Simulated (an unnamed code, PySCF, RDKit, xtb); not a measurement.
# CH9N4Nb: ranking a sample of isomers, part 2 of 2

Which of a sample of isomers of CH9N4Nb is the most stable in the gas at 298.15 K, and what are its properties? The sample is small against all isomers, and the most stable one of this formula need not be in it. One structure proposed beforehand is put among the starts (marked given), to see whether the search confirms or beats it.

xtb, the unnamed code and PySCF; isolated molecules.

## 10. c912c at MP2/def2-TZVPP

The input, input.yaml:

```yaml
crystal:
  periodic: [false, false, false]
  atoms:
    - {symbol: C, position_ang: [1.108421, 0.530562, -3.121903]}
    - {symbol: "N", position_ang: [1.262344, -0.142908, -1.885575]}
    - {symbol: "N", position_ang: [3.279571, -1.773904, -0.326935]}
    - {symbol: "N", position_ang: [0.045502, -2.385018, -0.257246]}
    - {symbol: N, position_ang: [1.229140, 0.372673, 1.096386]}
    - {symbol: Nb, position_ang: [1.452536, -0.975386, -0.355989]}
    - {symbol: H, position_ang: [0.693266, 1.545791, -2.983103]}
    - {symbol: H, position_ang: [2.074371, 0.639990, -3.648475]}
    - {symbol: H, position_ang: [0.425017, -0.013866, -3.799300]}
    - {symbol: H, position_ang: [3.806356, -1.936409, 0.528660]}
    - {symbol: H, position_ang: [3.901437, -1.898020, -1.120493]}
    - {symbol: H, position_ang: [-0.778251, -2.464072, -0.846353]}
    - {symbol: H, position_ang: [0.155104, -3.250063, 0.267770]}
    - {symbol: H, position_ang: [1.246944, 1.383308, 0.995639]}
    - {symbol: H, position_ang: [0.879519, 0.143643, 2.024424]}
basis:
  gaussian: {orbitals: def2-TZVPP}
correlation: {method: mp2, frozen_orbitals: {H: 0, "N": 1, C: 1, Nb: 0}}
```

Command:

```bash
dft run input.yaml --threads 2 --pin off --max-ram 6090MiB --events-out events.jsonl --progress --plain --runs-dir runs
```

The program printed:

```text
Warning: RAYON_NUM_THREADS=2 ignored (pool sized by the plan → 2); use --threads N
Functional definition: HF
  name "HF"
  exchange = exact_x
  correlation = 0
2039 factors; integrals over basis functions are off by at most 1.1e-3 eV
mean field evaluation 1: about -8628.1317 eV, gradient 7.5e1 eV
mean field evaluation 2: about -8628.3557 eV, gradient 7.5e1 eV
mean field evaluation 4: about -8638.7503 eV, gradient 1.6e1 eV
mean field evaluation 8: about -8639.3125 eV, gradient 1.1e0 eV
mean field evaluation 16: about -8639.3161 eV, gradient 3.8e-6 eV
mean field -8639.31607137 eV, -317.4890096840 hartree, gradient 3.8e-6 eV, S^2 0.000000; 0 other end points of the search recorded, 0 dependent functions left out
5 core orbitals not correlated: weight in the atoms' cores, before any rotation towards them, 1.000 or more for the frozen orbitals, at most 0.000 for the correlated occupied ones
reference -8639.31607137 eV, -317.4890096840 hartree; 23, 23 occupied and 309, 309 virtual orbitals, 2039 factors
second order -41.53983607 eV of doubles, -0.00000000 eV of singles
Total energy: -8680.85590744 eV, -319.0155705029 hartree
```

It took 19 s on 2 threads of Arm Neoverse V1, shared host; peak memory 1.1 GiB.

## 11. c709 at CCSD(T)/def2-SVP

The input, input.yaml:

```yaml
crystal:
  periodic: [false, false, false]
  atoms:
    - {symbol: C, position_ang: [0.341864, -1.647307, 1.069527]}
    - {symbol: "N", position_ang: [-1.256888, 0.705849, -0.127927]}
    - {symbol: "N", position_ang: [0.754629, -0.463630, -2.074343]}
    - {symbol: "N", position_ang: [1.569497, 1.478946, 0.655424]}
    - {symbol: "N", position_ang: [-2.524528, 1.165697, -0.075251]}
    - {symbol: Nb, position_ang: [0.397480, 0.125928, -0.209515]}
    - {symbol: H, position_ang: [0.049367, -1.399136, 2.103842]}
    - {symbol: H, position_ang: [1.340100, -2.124676, 1.112171]}
    - {symbol: H, position_ang: [-0.370057, -2.402062, 0.694717]}
    - {symbol: H, position_ang: [1.686567, -0.662585, -2.435857]}
    - {symbol: H, position_ang: [0.094614, -0.509762, -2.845643]}
    - {symbol: H, position_ang: [1.284273, 2.325730, 1.139424]}
    - {symbol: H, position_ang: [2.585601, 1.480369, 0.575896]}
    - {symbol: H, position_ang: [-2.791407, 1.402281, 0.880948]}
    - {symbol: H, position_ang: [-3.183015, 0.473558, -0.434210]}
basis:
  gaussian: {orbitals: def2-SVP}
magnetization: {spin_polarized: false}
correlation: {method: ccsd_t, frozen_orbitals: {H: 0, "N": 1, C: 1, Nb: 0}}
```

Command:

```bash
dft run input.yaml --threads 2 --pin off --max-ram 6090MiB --events-out events.jsonl --progress --plain --runs-dir runs
```

The program printed, cut to the lines that bear on the results:

```text
Warning: RAYON_NUM_THREADS=2 ignored (pool sized by the plan → 2); use --threads N
Functional definition: HF
  name "HF"
[...]
1515 factors; integrals over basis functions are off by at most 1.4e-3 eV
[...]
mean field -8628.29762508 eV, -317.0840892513 hartree, gradient 2.8e-6 eV, S^2 0.000000; 0 other end points of the search recorded, 0 dependent functions left out; unrestricted orbitals would lower it
5 core orbitals not correlated: weight in the atoms' cores, before any rotation towards them, 1.000 or more for the frozen orbitals, at most 0.000 for the correlated occupied ones
reference -8628.29762508 eV, -317.0840892513 hartree; 23, 23 occupied and 118, 118 virtual orbitals, 1515 factors
second order -32.40892322 eV of doubles, -0.00000000 eV of singles
cycle   1  -31.33616391 eV  change     1.1e0 eV  update   2.3e-1
[...]
cycle  12  -32.84686832 eV  change    7.6e-6 eV  update   1.8e-5
perturbative correction -1.39254389 eV, -0.0511750440 hartree
Total energy: -8662.53703729 eV, -318.3423644418 hartree
```

Run time: 2 min. Hardware: 2 threads of Arm Neoverse V1, shared host; peak memory 1.5 GiB.

For c709, c369 the log finds that unrestricted Hartree-Fock orbitals lie lower, a sign to watch the closed-shell reference there.

## 12. Free energies and the winner

Energies in kcal/mol from c912c; G adds the thermal terms to the CCSD(T)/def2-SVP + MP2/def2-TZVPP - MP2/def2-SVP energy.

```csv
label,SMILES,spin,PBE0-D4/def2-SVP,HF/def2-SVP,MP2/def2-SVP,CCSD(T)/def2-SVP + MP2/def2-TZVPP - MP2/def2-SVP,G,share at equilibrium,T1
c912c,C[N]=[Nb]([NH2])([NH2])[NH2],singlet,0.0,0.0,0.0,0.0,0.0,100.0 %,0.020
c709,[CH3][Nb]([NH2])([NH2])[N][NH2] ‡,singlet,42.1,47.2,44.2,43.2,43.0,< 0.1 %,0.020
c369,[CH2][Nb]([NH2])([NH3])[N][NH2] ‡,singlet,74.9,83.4,71.6,72.4,71.3,< 0.1 %,0.019
```

‡ marks the bonded skeleton alone, with all bonds drawn single: no Lewis structure was assigned that passes a check against the bond lengths.

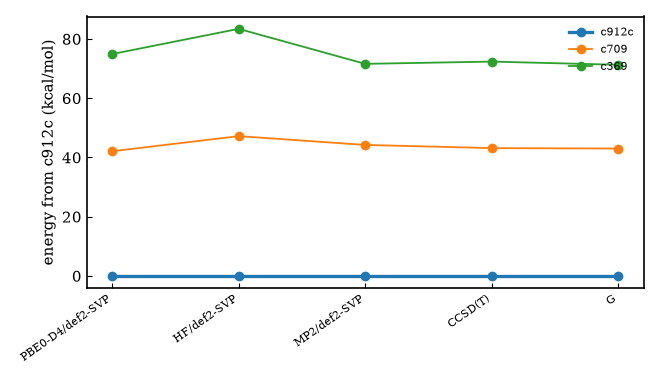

The finalists at each level, measured from c912c.

Lowest found: c912c, `C[N]=[Nb]([NH2])([NH2])[NH2]`, a singlet. Bond lengths: C1–N2 1.416 Å, N2–Nb6 1.752 Å, N3–Nb6 1.994 Å, N4–Nb6 1.994 Å, N5–Nb6 1.994 Å, C1–H7 1.106 Å, C1–H8 1.106 Å, C1–H9 1.106 Å, N3–H10 1.018 Å, N3–H11 1.016 Å, N4–H12 1.016 Å, N4–H13 1.018 Å, N5–H14 1.016 Å, N5–H15 1.018 Å. Some angles: C1–N2–Nb6 180.0°, N2–Nb6–N3 107.6°, N2–Nb6–N4 107.6°, N2–Nb6–N5 107.6°, N3–Nb6–N4 111.3°, N3–Nb6–N5 111.3°, N4–Nb6–N5 111.3°, N2–C1–H7 111.6°, N2–C1–H8 111.6°, N2–C1–H9 111.6°.

```xyz
15

C     1.1084    0.5306   -3.1219
N     1.2623   -0.1429   -1.8856
N     3.2796   -1.7739   -0.3269
N     0.0455   -2.3850   -0.2572
N     1.2291    0.3727    1.0964
Nb    1.4525   -0.9754   -0.3560
H     0.6933    1.5458   -2.9831
H     2.0744    0.6400   -3.6485
H     0.4250   -0.0139   -3.7993
H     3.8064   -1.9364    0.5287
H     3.9014   -1.8980   -1.1205
H    -0.7783   -2.4641   -0.8464
H     0.1551   -3.2501    0.2678
H     1.2469    1.3833    0.9956
H     0.8795    0.1436    2.0244
```

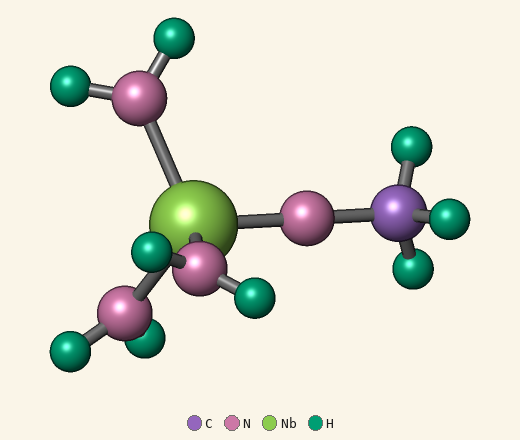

The lowest structure found, seen from a chosen angle (carbon purple, nitrogen pink, niobium green, hydrogen teal).

## 13. Density, orbitals and dipole (PBE0/def2-SVPD)

The input, input.yaml:

```yaml
crystal:
  periodic: [false, false, false]
  atoms:
    - {symbol: C, position_ang: [1.108421, 0.530562, -3.121903]}
    - {symbol: "N", position_ang: [1.262344, -0.142908, -1.885575]}
    - {symbol: N, position_ang: [3.279571, -1.773904, -0.326935]}
    - {symbol: "N", position_ang: [0.045502, -2.385018, -0.257246]}
    - {symbol: N, position_ang: [1.229140, 0.372673, 1.096386]}
    - {symbol: Nb, position_ang: [1.452536, -0.975386, -0.355989]}
    - {symbol: H, position_ang: [0.693266, 1.545791, -2.983103]}
    - {symbol: H, position_ang: [2.074371, 0.639990, -3.648475]}
    - {symbol: H, position_ang: [0.425017, -0.013866, -3.799300]}
    - {symbol: H, position_ang: [3.806356, -1.936409, 0.528660]}
    - {symbol: H, position_ang: [3.901437, -1.898020, -1.120493]}
    - {symbol: H, position_ang: [-0.778251, -2.464072, -0.846353]}
    - {symbol: H, position_ang: [0.155104, -3.250063, 0.267770]}
    - {symbol: H, position_ang: [1.246944, 1.383308, 0.995639]}
    - {symbol: H, position_ang: [0.879519, 0.143643, 2.024424]}
basis:
  gaussian:
    orbitals: def2-SVPD
hamiltonian:
  xc: pbe0
output:
  forces: true
  orbitals: {seedname: orbitals}
```

Command:

```bash
dft run input.yaml --threads 2 --pin off --max-ram 6090MiB --events-out events.jsonl --progress --plain --runs-dir runs
```

The program printed, cut to the lines that bear on the results:

```text
Warning: RAYON_NUM_THREADS=2 ignored (pool sized by the plan → 2); use --threads N
Functional definition: PBE0
  name "PBE0"
[...]
1767 factors; their error is unknown
[...]
mean field -8684.29144722 eV, -319.1418242610 hartree, gradient 6.0e-5 eV, S^2 0.000000; 0 other end points of the search recorded, 0 dependent functions left out
[...]
reference -8684.29149926 eV, -319.1418261735 hartree; 28, 28 occupied and 178, 178 virtual orbitals, 1767 factors
Total energy: -8684.29149926 eV, -319.1418261735 hartree
Atom 0 at     1.108421     0.530562    -3.121903 Å, force    -0.015555     0.068111    -0.125551 eV/Å
Atom 1 at     1.262344    -0.142908    -1.885575 Å, force    -0.006134     0.027062    -0.048860 eV/Å
Atom 2 at     3.279571    -1.773904    -0.326935 Å, force     0.298348    -0.085529     0.010839 eV/Å
Atom 3 at     0.045502    -2.385018    -0.257246 Å, force    -0.196232    -0.240419    -0.011921 eV/Å
[...]
Atom 5 at     1.452536    -0.975386    -0.355989 Å, force    -0.004824     0.020690    -0.039540 eV/Å
Atom 6 at     0.693266     1.545791    -2.983103 Å, force     0.019731    -0.059200     0.017693 eV/Å
Atom 7 at     2.074371     0.639990    -3.648475 Å, force    -0.039901    -0.016315     0.048524 eV/Å
Atom 8 at     0.425017    -0.013866    -3.799300 Å, force     0.035071     0.010265     0.053576 eV/Å
Atom 9 at     3.806356    -1.936409     0.528660 Å, force    -0.086439     0.004602    -0.071144 eV/Å
Atom 10 at     3.901437    -1.898020    -1.120493 Å, force    -0.095983     0.031420     0.059920 eV/Å
Atom 11 at    -0.778251    -2.464072    -0.846353 Å, force     0.101010     0.043312     0.041901 eV/Å
Atom 12 at     0.155104    -3.250063     0.267770 Å, force     0.005416     0.108962    -0.025776 eV/Å
Atom 13 at     1.246944     1.383308     0.995639 Å, force     0.003833    -0.112899    -0.031181 eV/Å
Atom 14 at     0.879519     0.143643     2.024424 Å, force     0.057137    -0.008595    -0.095882 eV/Å
Dipole moment:     0.017034    -0.074723     0.137519 e Å
```

Run time: 13 s. Hardware: 2 threads of Arm Neoverse V1, shared host; peak memory 0.63 GiB.

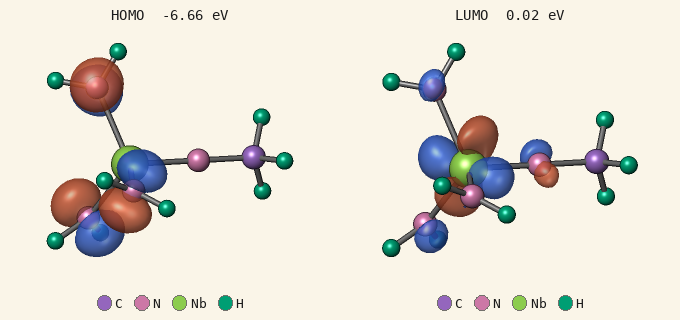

Frontier orbitals of this run, surfaces at ±0.2 Å^-3/2.

## 14. Electronic excitations (TD-PBE0/def2-SVPD)

An in-house driver calls PySCF's response routines at TD-PBE0/def2-SVPD; it has no typed input.

The program printed:

```text
coarse grid: 56080 points
cycle   1  E = -315.4741962186  dE = -3.441e+00  |g| = 3.860e+00  |ddm| = 7.775e+00
cycle   2  E = -285.8544810988  dE =  2.962e+01  |g| = 9.096e+00  |ddm| = 5.599e+01
cycle   3  E = -318.1592603491  dE = -3.230e+01  |g| = 1.939e+00  |ddm| = 5.590e+01
cycle   4  E = -318.6234284632  dE = -4.642e-01  |g| = 1.533e+00  |ddm| = 4.123e+00
cycle   5  E = -319.0972619517  dE = -4.738e-01  |g| = 4.262e-01  |ddm| = 1.699e+00
cycle   6  E = -319.1282886047  dE = -3.103e-02  |g| = 2.468e-01  |ddm| = 6.230e-01
cycle   7  E = -319.1415223547  dE = -1.323e-02  |g| = 3.755e-02  |ddm| = 2.203e-01
cycle   8  E = -319.1418861621  dE = -3.638e-04  |g| = 1.058e-02  |ddm| = 5.485e-02
cycle   9  E = -319.1419125469  dE = -2.638e-05  |g| = 2.904e-03  |ddm| = 1.605e-02
cycle  10  E = -319.1419146198  dE = -2.073e-06  |g| = 7.671e-04  |ddm| = 4.921e-03
final grid: 117928 points
cycle  11  E = -319.1418938282  dE =  5.420e-07  |g| = 1.833e-03  |ddm| = 1.222e-02
cycle  12  E = -319.1418874937  dE =  6.335e-06  |g| = 5.524e-03  |ddm| = 6.630e-03
cycle  13  E = -319.1418946114  dE = -7.118e-06  |g| = 2.937e-04  |ddm| = 4.756e-03
cycle  14  E = -319.1418946290  dE = -1.762e-08  |g| = 6.960e-05  |ddm| = 4.657e-04
cycle  15  E = -319.1418946302  dE = -1.167e-09  |g| = 1.098e-05  |ddm| = 8.266e-05
cycle  16  E = -319.1418946302  dE = -2.490e-11  |g| = 5.155e-06  |ddm| = 2.576e-05
converged SCF energy = -319.1418946302

Static polarisability (au): isotropic 95.178, principal 88.017 88.020 109.498

Singlet excitations
state   eV       nm        f      main configurations
  1   4.9480    250.6   0.00108   H-1->L 0.45, H-2->L+1 0.45
  2   5.1399    241.2   0.00011   H-2->L 0.40, H-1->L+1 0.40, H->L 0.09
  3   5.1400    241.2   0.00011   H-2->L+1 0.40, H-1->L 0.39, H->L+1 0.09
  4   5.3603    231.3   0.03729   H->L 0.77
  5   5.3610    231.3   0.03731   H->L+1 0.77
  6   5.4927    225.7   0.01027   H->L+2 0.55, H->L+3 0.39
  7   5.5759    222.4   0.00105   H->L+3 0.50, H->L+2 0.37
  8   5.6488    219.5   0.01801   H-1->L+3 0.70, H-1->L+2 0.14

Triplet excitations (Tamm-Dancoff, eV): 4.2953 4.5693 4.5696
```

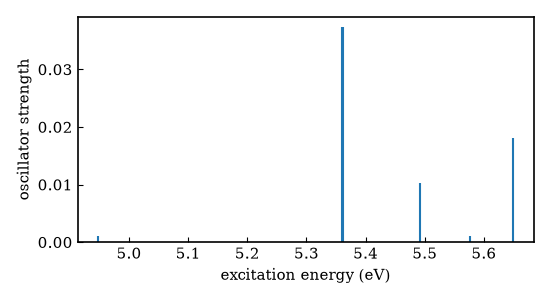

Vertical excitations as sticks.

The roots found:

```csv
excited state,energy (eV),strength
1,4.948,0.0011
2,5.140,0.0001
3,5.140,0.0001
4,5.360,0.0373
5,5.361,0.0373
6,5.493,0.0103
7,5.576,0.0010
8,5.649,0.0180
```

## 15. The cation at the same geometry (PBE0/def2-SVPD)

input.yaml: that of step 13 with these lines changed.

```diff
@@ -4,6 +4,6 @@
     - {symbol: C, position_ang: [1.108421, 0.530562, -3.121903]}
-    - {symbol: "N", position_ang: [1.262344, -0.142908, -1.885575]}
+    - {symbol: N, position_ang: [1.262344, -0.142908, -1.885575]}
     - {symbol: N, position_ang: [3.279571, -1.773904, -0.326935]}
     - {symbol: "N", position_ang: [0.045502, -2.385018, -0.257246]}
-    - {symbol: N, position_ang: [1.229140, 0.372673, 1.096386]}
+    - {symbol: "N", position_ang: [1.229140, 0.372673, 1.096386]}
     - {symbol: Nb, position_ang: [1.452536, -0.975386, -0.355989]}
@@ -19,8 +19,5 @@
 basis:
-  gaussian:
-    orbitals: def2-SVPD
-hamiltonian:
-  xc: pbe0
-output:
-  forces: true
-  orbitals: {seedname: orbitals}
+  gaussian: {orbitals: def2-SVPD}
+total_charge: 1
+magnetization: {spin_polarized: true, initial_magnetization: 1}
+hamiltonian: {xc: pbe0}
```

Command:

```bash
dft run input.yaml --threads 2 --pin off --max-ram 6090MiB --events-out events.jsonl --progress --plain --runs-dir runs
```

The program printed:

```text
Warning: RAYON_NUM_THREADS=2 ignored (pool sized by the plan → 2); use --threads N
Functional definition: PBE0
  name "PBE0"
  parameter a = 0.25
  parameter kappa = 0.804
  parameter beta = 0.06672455060314922
  exchange = (1 - a)*pbe_x(kappa = kappa, mu = beta*pi^2/3) + a*exact_x
  correlation = pbe_c(beta = beta)
1767 factors; their error is unknown
mean field evaluation 1: about -8649.4840 eV, gradient 8.1e1 eV
mean field evaluation 2: about -8565.1207 eV, gradient 1.6e2 eV
mean field evaluation 4: about -8675.2652 eV, gradient 1.0e1 eV
mean field evaluation 8: about -8675.8370 eV, gradient 2.7e-1 eV
mean field evaluation 16: about -8675.8269 eV, gradient 8.1e-2 eV
mean field evaluation 32: about -8675.9538 eV, gradient 4.9e-5 eV
mean field evaluation 64: about -8675.8124 eV, gradient 3.0e0 eV
mean field -8675.95380074 eV, -318.8354214044 hartree, gradient 6.8e-6 eV, S^2 0.795240; 8 other end points of the search recorded, 0 dependent functions left out
reference -8675.95385000 eV, -318.8354232147 hartree; 28, 27 occupied and 178, 179 virtual orbitals, 1767 factors
Total energy: -8675.95385000 eV, -318.8354232147 hartree
```

It took 68 s on 2 threads of Arm Neoverse V1, shared host; peak memory 0.87 GiB.

Difference from the parent: 8.34 eV.

## 16. The anion at the same geometry (PBE0/def2-SVPD)

input.yaml: that of step 15 with these lines changed.

```diff
@@ -7,3 +7,3 @@
     - {symbol: "N", position_ang: [0.045502, -2.385018, -0.257246]}
-    - {symbol: "N", position_ang: [1.229140, 0.372673, 1.096386]}
+    - {symbol: N, position_ang: [1.229140, 0.372673, 1.096386]}
     - {symbol: Nb, position_ang: [1.452536, -0.975386, -0.355989]}
@@ -19,5 +19,11 @@
 basis:
-  gaussian: {orbitals: def2-SVPD}
-total_charge: 1
-magnetization: {spin_polarized: true, initial_magnetization: 1}
-hamiltonian: {xc: pbe0}
+  gaussian:
+    orbitals: def2-SVPD
+scf:
+  lower_state_search: "off"
+total_charge: -1
+magnetization:
+  spin_polarized: true
+  initial_magnetization: 1
+hamiltonian:
+  xc: {name: PBE0}
```

Command:

```bash
dft run input.yaml --threads 2 --pin off --max-ram 6090MiB --events-out events.jsonl --progress --plain --runs-dir runs
```

The program printed, cut to the lines that bear on the results:

```text
Warning: RAYON_NUM_THREADS=2 ignored (pool sized by the plan → 2); use --threads N
Functional definition: PBE0
  name "PBE0"
[...]
1767 factors; their error is unknown
[...]
mean field -8683.27732764 eV, -319.1045560539 hartree, gradient 7.2e-6 eV, S^2 0.750322; 0 other end points of the search recorded, 0 dependent functions left out
reference -8683.27738352 eV, -319.1045581076 hartree; 29, 28 occupied and 177, 178 virtual orbitals, 1767 factors
Total energy: -8683.27738352 eV, -319.1045581076 hartree
Checks for a lower state left out: stability, starts, cluster_reference, orbital_swaps, neighbouring_geometries, increment
```

Wall time 15 s (2 threads of Arm Neoverse V1, shared host); peak memory 0.72 GiB.

Parent less the species with the added electron: -1.01 eV. The extra electron isn't bound at this geometry, so the number measures the basis, not the molecule.

## 17. The triplet at the same geometry (PBE0/def2-SVPD)

input.yaml: that of step 16 with these lines changed.

```diff
@@ -6,4 +6,4 @@
     - {symbol: N, position_ang: [3.279571, -1.773904, -0.326935]}
-    - {symbol: "N", position_ang: [0.045502, -2.385018, -0.257246]}
-    - {symbol: N, position_ang: [1.229140, 0.372673, 1.096386]}
+    - {symbol: N, position_ang: [0.045502, -2.385018, -0.257246]}
+    - {symbol: "N", position_ang: [1.229140, 0.372673, 1.096386]}
     - {symbol: Nb, position_ang: [1.452536, -0.975386, -0.355989]}
@@ -19,11 +19,4 @@
 basis:
-  gaussian:
-    orbitals: def2-SVPD
-scf:
-  lower_state_search: "off"
-total_charge: -1
-magnetization:
-  spin_polarized: true
-  initial_magnetization: 1
-hamiltonian:
-  xc: {name: PBE0}
+  gaussian: {orbitals: def2-SVPD}
+magnetization: {spin_polarized: true, initial_magnetization: 2}
+hamiltonian: {xc: {name: PBE0}}
```

Command:

```bash
dft run input.yaml --threads 2 --pin off --max-ram 6090MiB --events-out events.jsonl --progress --plain --runs-dir runs
```

The program printed, cut to the lines that bear on the results:

```text
Warning: RAYON_NUM_THREADS=2 ignored (pool sized by the plan → 2); use --threads N
Functional definition: PBE0
  name "PBE0"
[...]
1767 factors; their error is unknown
[...]
mean field -8679.94457752 eV, -318.9820797461 hartree, gradient 7.8e-6 eV, S^2 2.006378; 7 other end points of the search recorded, 0 dependent functions left out
reference -8679.94463251 eV, -318.9820817671 hartree; 29, 27 occupied and 177, 179 virtual orbitals, 1767 factors
Total energy: -8679.94463251 eV, -318.9820817671 hartree
```

It took 4.2 min on 2 threads of Arm Neoverse V1, shared host; peak memory 1.1 GiB.

It lies 4.35 eV above the singlet.

## 18. What came out

This closing draws on all 2 parts.

| quantity | value |
| --- | --- |
| lowest structure found | C[N]=[Nb]([NH2])([NH2])[NH2], singlet |
| next finalist | [CH3][Nb]([NH2])([NH2])[N][NH2] ‡, singlet, 43.0 kcal/mol higher in G |
| share at equilibrium, among the finalists | 100.0 % |
| funnel | 9 starts, 4 minima at GFN2-xTB, 7 screening runs, 3 relaxed, 3 ranked |
| dipole moment (PBE0/def2-SVPD) | 0.76 D |
| HOMO energy (PBE0/def2-SVPD) | -6.66 eV |
| LUMO energy (PBE0/def2-SVPD) | 0.02 eV |
| HOMO–LUMO gap (PBE0/def2-SVPD) | 6.68 eV |
| lowest excitation (TD-PBE0/def2-SVPD) | 4.95 eV (f = 0.001) |
| lowest triplet excitation, same level, Tamm-Dancoff | 4.30 eV |
| vertical ionisation energy | 8.34 eV |
| vertical electron affinity | -1.01 eV (unbound: the value depends on the basis) |
| vertical triplet less singlet | +4.35 eV |

**Reading.** The search ends on `C[N]=[Nb]([NH2])([NH2])[NH2]`. The margin of 43.0 kcal/mol over the next finalist is beyond the usual error of the last level; it says nothing of structures that weren't ranked. PBE0-D4/def2-SVP, HF/def2-SVP and MP2/def2-SVP already put its bonding pattern lowest among the structures in one piece. Spin-orbit coupling, which matters for elements this heavy, is left out. The structure proposed beforehand is the winner. The search is not exhaustive (a finite list of starts, one conformer a finalist), so a lower isomer can't be ruled out. Only 1 drawn pattern was tried, so whole families of isomers are missing, and the result ranks this sample alone. The lowest isomer need not be the one that is made and kept in a bottle, which depends on barriers.

‡ marks the bonded skeleton alone, with all bonds drawn single: no Lewis structure was assigned that passes a check against the bond lengths.
